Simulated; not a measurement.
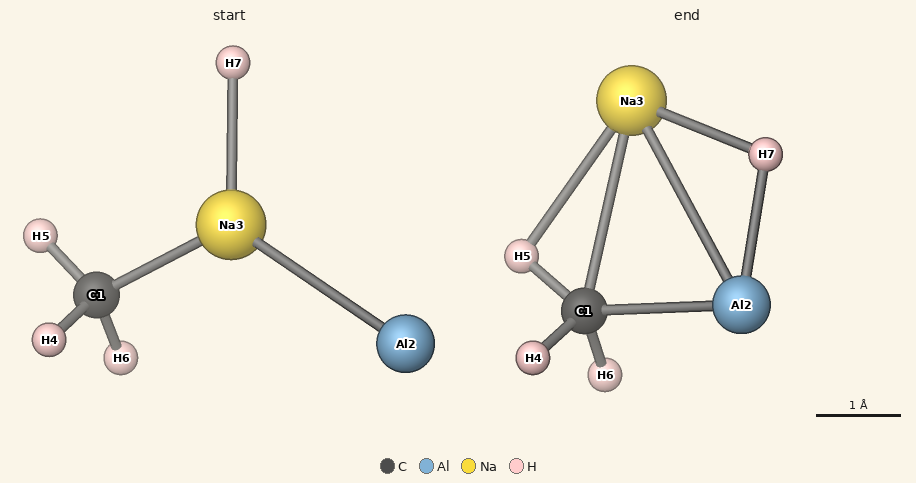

The structure of CH$_{4}$AlNa before (left) and after (right) a relaxation, at one scale.

A ball-and-stick model, seen from a free direction.

These are results of an electronic-structure code, RKS PBE-D4/def2-SVP, not measurements. Settings: force threshold 0.03 eV/Å; at most 250 steps.

Question: What changed between the two?

Answer: Over 17 accepted moves (18 points after the start) the energy falls by 108.3 kcal/mol. Largest force component: 3.5 eV/Å at the start, 0.0084 eV/Å at the end. The line search rejected the trial step at point 17 of the run, counted from 0. Al2 moves most after the best rigid fit: 1.79 Å. Largest moves by element: Al 1.79 Å, Na 1.77 Å, H 1.58 Å, C 0.47 Å. Some distances before and after: Al2–H7 4.330 → 1.832 Å, C1–Al2 4.369 → 2.170 Å, C1–Na3 1.986 → 2.588 Å, Na3–H5 2.625 → 2.323 Å. Bond angles that change, for instance: Al2–Na3–H7 123.7° → 36.2°, C1–Na3–Al2 125.0° → 44.7°, Na3–C1–H5 113.8° → 63.9°.

Timing: the run behind this (7 atoms in its input) took 29 s on 2 threads of Arm Neoverse V1. Command: `dft run in.yaml --threads 2 --pin off --events-out ev --progress --plain --max-ram 4352MiB`. The host was shared, so the time is rough. The program was a development build.
